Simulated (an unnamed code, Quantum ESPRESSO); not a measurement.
# Charging Zr(0001), 4 layers, one monolayer of S on fcc sites, part 2 of 6

Aim: potential against charge for Zr(0001), 4 layers, one monolayer of S on fcc sites facing a metal electrode, and the capacitance that follows.

Quantum ESPRESSO 7.5; plane-wave DFT, PBE, GBRV ultrasoft pseudopotentials; geometry by the unnamed code with PAW datasets.

So far. Step 2 (Geometry from the unnamed code): The relaxation lowers the energy by 145 meV an atom. Held were the atoms numbered 1 and 2; the forces quoted are those on the free ones.

## Step 3: Ground state: charge -0.0271 e

ESM with bc3 puts vacuum below and a metal electrode at the cell's upper end, z = c/2, which holds the counter charge and sets the zero of potential. tot_charge counts missing electrons, so a negative value adds electrons. The energies and forces that the log prints for charged cells are not used here.

Level of this step: plane-wave DFT, PBE, GBRV ultrasoft pseudopotentials (Quantum ESPRESSO 7.5).

File q0.in:

```
&control
  prefix = 'q0'
  outdir = './out'
  pseudo_dir = './pseudo'
  calculation = 'scf'
  tprnfor = .true.
/
&system
  ibrav = 0
  nat = 5
  ntyp = 2
  ecutwfc = 40
  ecutrho = 200
  occupations = 'smearing'
  smearing = 'mv'
  degauss = 0.02
  assume_isolated = 'esm'
  esm_bc = 'bc3'
  tot_charge = -0.0271
/
&electrons
  conv_thr = 1e-08
  mixing_beta = 0.4
  electron_maxstep = 120
  mixing_mode = 'local-TF'
/
ATOMIC_SPECIES
  Zr  91.2240  zr_pbe_v1.uspp.F.UPF
  S   32.0600  s_pbe_v1.4.uspp.F.UPF
CELL_PARAMETERS angstrom
  3.22999999998630 0.00000000000000 0.00000000000000
  1.61499999999315 2.79726205421187 0.00000000000000
  0.00000000000000 0.00000000000000 25.71808500000000
ATOMIC_POSITIONS crystal
  Zr  0.666666666667 0.666666666667 -0.107813000259
  Zr  -0.000000000000 -0.000000000000 -0.007778530359
  Zr  0.666666666667 0.666666666667 0.094231483546
  Zr  -0.000000000000 -0.000000000000 0.196352236674
  S   0.333333333333 0.333333333333 0.259900529327
K_POINTS automatic
  12 12 1 0 0 0
```

On the command line:

```sh
$ OMP_NUM_THREADS=1 mpirun -n 4 pw.x -nk 4 -in q0.in > q0.out
```

The program printed:

```text
Program PWSCF v.7.5 starts
[citation notice left out]

     Parallel version (MPI & OpenMP), running on       4 processor cores
     Number of MPI processes:                 4
     Threads/MPI process:                     1

     MPI processes distributed on     1 nodes
[...]
Current dimensions of program PWSCF are:
     Max number of different atomic species (ntypx) = 10
     Max number of k-points (npk) =  40000
     Max angular momentum in pseudopotentials (lmaxx) =  4
     Message from routine setup:
     using ibrav=0 with symmetry is DISCOURAGED, use correct ibrav instead

     K-points division:     npool     =       4
     Subspace diagonalization in iterative solution of the eigenvalue problem:
     a serial algorithm will be used

     G-vector sticks info
     --------------------
     sticks:   dense  smooth     PW     G-vecs:    dense   smooth      PW
     Sum         511     421    121                74985    53775    9387

     Using Slab Decomposition

     bravais-lattice index     =            0
     lattice parameter (alat)  =       6.1038  a.u.
     unit-cell volume          =    1568.0897 (a.u.)^3
     number of atoms/cell      =            5
     number of atomic types    =            2
     number of electrons       =        54.03
     number of Kohn-Sham states=           32
     kinetic-energy cutoff     =      40.0000  Ry
     charge density cutoff     =     200.0000  Ry
     scf convergence threshold =      1.0E-08
     mixing beta               =       0.4000
     number of iterations used =            8  local-TF  mixing
     Exchange-correlation=  SLA  PW   PBX  PBC
                           (   1   4   3   4   0   0   0)

     Effective Screening Medium Method
     =================================
     Boundary Conditions: Vacuum-Slab-Metal
     total charge in unit cell        =  -0.0271
     grid points for fit at edges     =        4

     celldm(1)=   6.103815  celldm(2)=   0.000000  celldm(3)=   0.000000
     celldm(4)=   0.000000  celldm(5)=   0.000000  celldm(6)=   0.000000

     crystal axes: (cart. coord. in units of alat)
               a(1) = (   1.000000   0.000000   0.000000 )
               a(2) = (   0.500000   0.866025   0.000000 )
               a(3) = (   0.000000   0.000000   7.962255 )

     reciprocal axes: (cart. coord. in units 2 pi/alat)
               b(1) = (  1.000000 -0.577350  0.000000 )
               b(2) = (  0.000000  1.154701  0.000000 )
               b(3) = (  0.000000  0.000000  0.125593 )

     PseudoPot. # 1 for Zr read from file:
     ./pseudo/zr_pbe_v1.uspp.F.UPF
     Pseudo is Ultrasoft + core correction, Zval = 12.0
     Generated by new atomic code, or converted to UPF format
     Using radial grid of  887 points,  6 beta functions with:
                l(1) =   0
                l(2) =   0
                l(3) =   1
                l(4) =   1
                l(5) =   2
                l(6) =   2
     Q(r) pseudized with  6 coefficients,  rinner =    1.200   1.200   1.200
                                                       1.200   1.200

     PseudoPot. # 2 for S  read from file:
     ./pseudo/s_pbe_v1.4.uspp.F.UPF
     Pseudo is Ultrasoft + core correction, Zval =  6.0
     Generated by new atomic code, or converted to UPF format
     Using radial grid of  907 points,  6 beta functions with:
                l(1) =   0
                l(2) =   0
                l(3) =   1
                l(4) =   1
                l(5) =   2
                l(6) =   2
     Q(r) pseudized with  8 coefficients,  rinner =    1.300   1.300   1.300
                                                       1.300   1.300

     atomic species   valence    mass     pseudopotential
     Zr               12.00    91.22400     Zr( 1.00)
     S                 6.00    32.06000     S ( 1.00)

      6 Sym. Ops. (no inversion) found

   Cartesian axes

     site n.     atom                  positions (alat units)
         1        Zr     tau(   1) = (   1.0000000   0.5773503  -0.8584346  )
         2        Zr     tau(   2) = (  -0.0000000  -0.0000000  -0.0619346  )
         3        Zr     tau(   3) = (   1.0000000   0.5773503   0.7502951  )
         4        Zr     tau(   4) = (   0.0000000   0.0000000   1.5634067  )
         5        S      tau(   5) = (   0.5000000   0.2886751   2.0693944  )

     number of k points=    19  Marzari-Vanderbilt smearing, width (Ry)=  0.0200
                       cart. coord. in units 2pi/alat
        k(    1) = (   0.0000000   0.0000000   0.0000000), wk =   0.0138889
        k(    2) = (   0.0000000   0.0962250   0.0000000), wk =   0.0833333
        k(    3) = (   0.0000000   0.1924501   0.0000000), wk =   0.0833333
        k(    4) = (   0.0000000   0.2886751   0.0000000), wk =   0.0833333
        k(    5) = (   0.0000000   0.3849002   0.0000000), wk =   0.0833333
        k(    6) = (   0.0000000   0.4811252   0.0000000), wk =   0.0833333
        k(    7) = (   0.0000000  -0.5773503   0.0000000), wk =   0.0416667
        k(    8) = (   0.0833333   0.1443376   0.0000000), wk =   0.0833333
        k(    9) = (   0.0833333   0.2405626   0.0000000), wk =   0.1666667
        k(   10) = (   0.0833333   0.3367877   0.0000000), wk =   0.1666667
[...]
k(   19) = (   0.3333333  -0.5773503   0.0000000), wk =   0.0277778

     Dense  grid:    74985 G-vectors     FFT dimensions: (  27,  27, 225)

     Smooth grid:    53775 G-vectors     FFT dimensions: (  25,  25, 200)

     Initial potential from superposition of free atoms

     starting charge      53.9914, renormalised to      54.0271

     negative rho (up, down):  2.412E-01 0.000E+00
     Starting wfcs are   56 randomized atomic wfcs

     Self-consistent Calculation

     iteration #  1     ecut=    40.00 Ry     beta= 0.40
     Davidson diagonalization with overlap
     ethr =  1.00E-02,  avg # of iterations =  1.0

     negative rho (up, down):  2.407E-01 0.000E+00

     total energy              =    -420.71715842 Ry
     estimated scf accuracy    <      11.54711790 Ry

     iteration #  2     ecut=    40.00 Ry     beta= 0.40
[...]
negative rho (up, down):  2.417E-01 0.000E+00

[...]
total energy              =    -420.53858708 Ry
     estimated scf accuracy    <       4.73764354 Ry

[...]
negative rho (up, down):  2.455E-01 0.000E+00

[...]
total energy              =    -420.78532174 Ry
     estimated scf accuracy    <       0.21728273 Ry

     iteration #  9     ecut=    40.00 Ry     beta= 0.40
[...]
negative rho (up, down):  2.465E-01 0.000E+00

[...]
total energy              =    -420.80566349 Ry
     estimated scf accuracy    <       0.11323279 Ry

     iteration # 10     ecut=    40.00 Ry     beta= 0.40
[...]
negative rho (up, down):  2.469E-01 0.000E+00

[...]
total energy              =    -420.81893943 Ry
     estimated scf accuracy    <       0.06684509 Ry

     iteration # 11     ecut=    40.00 Ry     beta= 0.40
[...]
negative rho (up, down):  2.473E-01 0.000E+00

[...]
total energy              =    -420.83778240 Ry
     estimated scf accuracy    <       0.10345643 Ry

     iteration # 12     ecut=    40.00 Ry     beta= 0.40
[...]
negative rho (up, down):  2.453E-01 0.000E+00

[...]
total energy              =    -420.83484284 Ry
     estimated scf accuracy    <       0.00859234 Ry

     iteration # 13     ecut=    40.00 Ry     beta= 0.40
[...]
c_bands:  2 eigenvalues not converged
     c_bands:  4 eigenvalues not converged
     c_bands:  5 eigenvalues not converged
     c_bands:  1 eigenvalues not converged
     c_bands:  2 eigenvalues not converged
[...]
negative rho (up, down):  2.456E-01 0.000E+00

[...]
total energy              =    -420.84560576 Ry
     estimated scf accuracy    <       0.33079628 Ry

     iteration # 14     ecut=    40.00 Ry     beta= 0.40
[...]
c_bands:  1 eigenvalues not converged
[...]
negative rho (up, down):  2.453E-01 0.000E+00

[...]
total energy              =    -420.82248663 Ry
     estimated scf accuracy    <       0.14614807 Ry

[...]
iteration # 36     ecut=    40.00 Ry     beta= 0.40
[...]
c_bands:  1 eigenvalues not converged
[...]
negative rho (up, down):  2.460E-01 0.000E+00

[...]
total energy              =    -420.76534116 Ry
     estimated scf accuracy    <       0.00000031 Ry

     iteration # 37     ecut=    40.00 Ry     beta= 0.40
[...]
negative rho (up, down):  2.460E-01 0.000E+00

[...]
total energy              =    -420.76550283 Ry
     estimated scf accuracy    <       0.00000016 Ry

     iteration # 38     ecut=    40.00 Ry     beta= 0.40
[...]
negative rho (up, down):  2.460E-01 0.000E+00

[...]
total energy              =    -420.76520976 Ry
     estimated scf accuracy    <       0.00000008 Ry

     iteration # 39     ecut=    40.00 Ry     beta= 0.40
[...]
negative rho (up, down):  2.460E-01 0.000E+00

[...]
total energy              =    -420.76505130 Ry
     estimated scf accuracy    <       0.00000003 Ry

     iteration # 40     ecut=    40.00 Ry     beta= 0.40
[...]
negative rho (up, down):  2.460E-01 0.000E+00

[...]
total energy              =    -420.76504248 Ry
     estimated scf accuracy    <       0.00000003 Ry

     iteration # 41     ecut=    40.00 Ry     beta= 0.40
[...]
negative rho (up, down):  2.460E-01 0.000E+00

[...]
total energy              =    -420.76501997 Ry
     estimated scf accuracy    <       0.00000002 Ry

     iteration # 42     ecut=    40.00 Ry     beta= 0.40
[...]
negative rho (up, down):  2.460E-01 0.000E+00

[...]
total energy              =    -420.76498882 Ry
     estimated scf accuracy    <       0.00000001 Ry

     iteration # 43     ecut=    40.00 Ry     beta= 0.40
[...]
negative rho (up, down):  2.460E-01 0.000E+00

[...]
End of self-consistent calculation

          k = 0.0000 0.0000 0.0000 (  6709 PWs)   bands (ev):

   -52.0379 -51.7202 -51.5687 -51.3861 -30.2889 -29.9278 -29.6706 -29.6706
   -29.6310 -29.3904 -29.3904 -29.3208 -29.2452 -29.2452 -29.1149 -29.1149
   -15.9503  -8.1903  -7.6197  -6.8194  -6.0795  -4.1172  -4.1172  -3.5240
    -3.0892  -2.5055  -2.2701  -2.1252  -2.1216  -2.0237  -2.0163  -1.9966

          k = 0.0000 0.0962 0.0000 (  6685 PWs)   bands (ev):

   -52.0321 -51.7144 -51.5632 -51.3804 -30.2762 -29.9202 -29.7224 -29.6818
   -29.6250 -29.4368 -29.4015 -29.3330 -29.2790 -29.2562 -29.1619 -29.1256
   -15.8797  -8.0071  -7.4599  -6.6587  -5.9002  -4.5840  -4.1134  -3.3905
    -3.1462  -2.6234  -2.5117  -2.3721  -2.1507  -1.9631  -1.8787  -1.8722

          k = 0.0000 0.1925 0.0000 (  6653 PWs)   bands (ev):

   -52.0162 -51.6986 -51.5480 -51.3648 -30.2425 -29.9188 -29.8301 -29.7123
   -29.6369 -29.5494 -29.4317 -29.4135 -29.3508 -29.2859 -29.2548 -29.1546
   -15.6832  -7.5015  -7.0414  -6.2869  -5.5150  -5.2014  -4.1494  -3.5943
    -3.3778  -3.1013  -2.8704  -2.5939  -2.4149  -2.0007  -1.7428  -1.5799

          k = 0.0000 0.2887 0.0000 (  6673 PWs)   bands (ev):

   -51.9944 -51.6768 -51.5272 -51.3434 -30.2034 -30.0391 -29.8691 -29.7537
   -29.7174 -29.6578 -29.5487 -29.4727 -29.4531 -29.3263 -29.2952 -29.1940
   -15.4031  -6.9119  -6.6202  -6.2087  -5.5316  -4.9152  -4.2797  -3.9952
    -3.7737  -3.4754  -3.1354  -2.8675  -2.4913  -2.2049  -1.9482  -1.4850

          k = 0.0000 0.3849 0.0000 (  6690 PWs)   bands (ev):

   -51.9725 -51.6549 -51.5063 -51.3219 -30.2227 -30.1581 -29.9241 -29.8443
   -29.7946 -29.7401 -29.6615 -29.5132 -29.4801 -29.3664 -29.3207 -29.2329
   -15.1041  -7.2425  -6.1246  -5.9907  -5.4434  -4.9551  -4.4603  -4.3025
    -4.0579  -3.6716  -2.9779  -2.8878  -2.3753  -2.1617  -2.0100  -1.6765

          k = 0.0000 0.4811 0.0000 (  6716 PWs)   bands (ev):

   -51.9564 -51.6388 -51.4909 -51.3061 -30.3277 -30.1924 -29.9720 -29.9389
   -29.8518 -29.8243 -29.6515 -29.5426 -29.4778 -29.3955 -29.3441 -29.2612
   -14.8684  -7.6755  -6.0911  -5.6867  -5.5032  -5.1944  -4.6055  -4.5026
    -4.1432  -3.6719  -3.0730  -2.6927  -2.0820  -1.8439  -1.8397  -1.5480

[...]
the Fermi energy is    -3.0031 ev

!    total energy              =    -420.76501680 Ry
     estimated scf accuracy    <          5.2E-09 Ry
     smearing contrib. (-TS)   =      -0.00165386 Ry
     internal energy E=F+TS    =    -420.76336294 Ry

     The total energy is F=E-TS. E is the sum of the following terms:
     one-electron contribution =  -39638.38241864 Ry
     hartree contribution      =   19808.77470638 Ry
     xc contribution           =     -79.56116553 Ry
     ewald contribution        =   19488.40551485 Ry

     convergence has been achieved in  43 iterations

     negative rho (up, down):  2.460E-01 0.000E+00

     Forces acting on atoms (cartesian axes, Ry/au):

     atom    1 type  1   force =     0.00000000    0.00000000    0.02023236
     atom    2 type  1   force =     0.00000000    0.00000000   -0.01992776
     atom    3 type  1   force =     0.00000000    0.00000000    0.00114378
     atom    4 type  1   force =     0.00000000    0.00000000   -0.00307522
     atom    5 type  2   force =     0.00000000    0.00000000    0.00200551

     Total force =     0.028657     Total SCF correction =     0.000282

[...]
=------------------------------------------------------------------------------=
   JOB DONE.
=------------------------------------------------------------------------------=
[...]
```

Hardware: 4 MPI ranks of Arm Neoverse V2, shared host.

Read from the output:

| Property | Result |
| --- | --- |
| Fermi energy | -3.003 eV |
| vacuum line at the lower end of the cell, over the Fermi level | 4.183 eV |
| slope of the potential above | -0.5433 eV/Å |
| vacuum line at the upper end of the cell, over the Fermi level | 3.003 eV |

The potential energy, planar mean oscillates, so the rows of the table below give means over windows of 2.58 Å about each position, cut where the curve ends. Its maxima inside the range that stand out by 2 % of the span (Å: eV): -1.5: -0.0854, 1.1: -0.0413, 3.8: 0.171, 5.9: -5.13, 8.5: 5.19. Its minima: -2.7: -26.8, -0.2: -26.6, 2.4: -26.5, 5.0: -26.6, 6.6: -12.5.

Electrostatic potential energy of an electron; zero at the Fermi level. The potential energy, planar mean by z; means over each step:

```
 z (Å)  potential energy, planar mean (eV)
-11.51                                4.18
 -8.93                                4.18
 -6.35                                4.10
 -3.77                               -7.35
 -1.19                               -11.0
  1.39                               -10.6
  3.97                               -10.4
  6.55                               -7.32
  9.13                                4.85
 11.71                                3.68
```

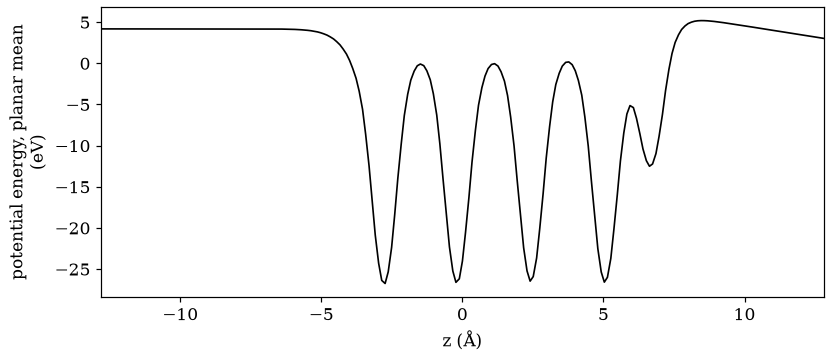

Potential energy, planar mean against z.

The run needed 43 iterations to bring the estimated error under 1e-08 Ry.

Inside the slab this potential holds the local part of the pseudopotentials, which can be repulsive at the nuclei; only its value in the vacuum has a meaning of its own.

Gauss's law asks for a slope of 180.95 q/A = -0.543 eV/Å in the gap; the run gives -0.543.

(Part 2 of 6 ends here.)

[Logs are printed without paths, hosts, clocks, repeated set-up lines and the standing remarks that a program may print on its own settings, such as how far it seeks lower states.]

[Hosts, paths, dates, database ids (printed as entryN), source tags and the programs' standing remarks are cut or masked in the printed files.]

[Maps of the electrostatic potential energy from the unnamed code leave out the sawtooth potential of an applied field or a dipole correction, so their vacuum need not be flat; planar profiles and work functions include it.]
